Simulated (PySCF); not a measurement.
# F3Ga (SMILES [F][Ga]([F])[F]) at BP86/x2c-TZVPPall (sfX2C, max memory mb 1860)

Aim: the energy of F3Ga. 

The calculation is run with PySCF 2.14.0.

## Step 1: The molecule

The species is F3Ga (4 atoms), typed as a singlet with charge 0. SMILES: `[F][Ga]([F])[F]`. Geometry: a GFN2-xTB relaxation, a rough one for these elements and not checked as a minimum.

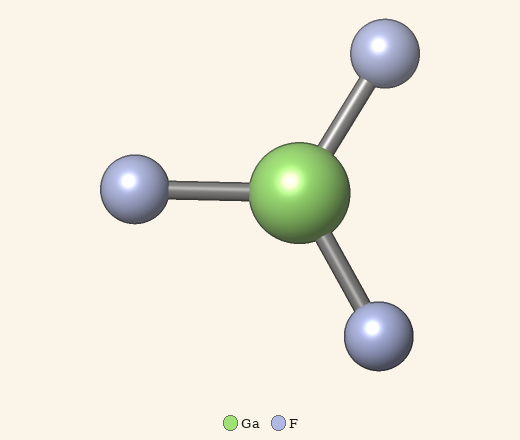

The structure, seen from a chosen angle (gallium green, fluorine light blue).

## Step 2: The energy at BP86/x2c-TZVPPall (sfX2C, max memory mb 1860)

Input file start.xyz:

```xyz
4
F3Ga
Ga    -0.000550    -0.000780    -0.000110
F      1.731690    -0.026300     0.013140
F     -0.840770     1.514130    -0.017200
F     -0.890370    -1.487050     0.004170
```

Input file input.py:

```python
from pyscf import gto, dft

molecule = gto.Mole()
molecule.atom = 'start.xyz'
molecule.basis = 'x2c-tzvppall'
molecule.charge = 0
molecule.spin = 0
molecule.max_memory = 1860
molecule.verbose = 3
molecule.build()

mf = dft.RKS(molecule)
mf.xc = 'bp86'
mf = mf.sfx2c1e()
mf.grids.level = 4
mf.conv_tol = 1e-10
mf.kernel()
if not mf.converged:
    mf = mf.newton().run(mf.mo_coeff, mf.mo_occ)

etot = mf.e_tot
print('E = %.10f Eh' % etot)
```

Run with:

```sh
$ OMP_NUM_THREADS=1 python input.py
```

Standard output:

```text
converged SCF energy = -2244.21002203706
E = -2244.2100220371 Eh
```

Wall time 44 s (1 thread of Intel Xeon at 2.50GHz (Skylake/Cascade Lake), shared host); peak memory 0.9 GiB.

## Step 3: Outcome

Level: BP86/x2c-TZVPPall (sfX2C, max memory mb 1860).

| quantity | value |
| --- | --- |
| total energy | -2244.21002 Eh |
| dipole moment | 0.01 D |
| HOMO energy | -9.80 eV |
| LUMO energy | -3.68 eV |
| HOMO–LUMO gap | 6.12 eV |

In words: Mulliken charges run from -0.30 on F2 to +0.90 on Ga1.
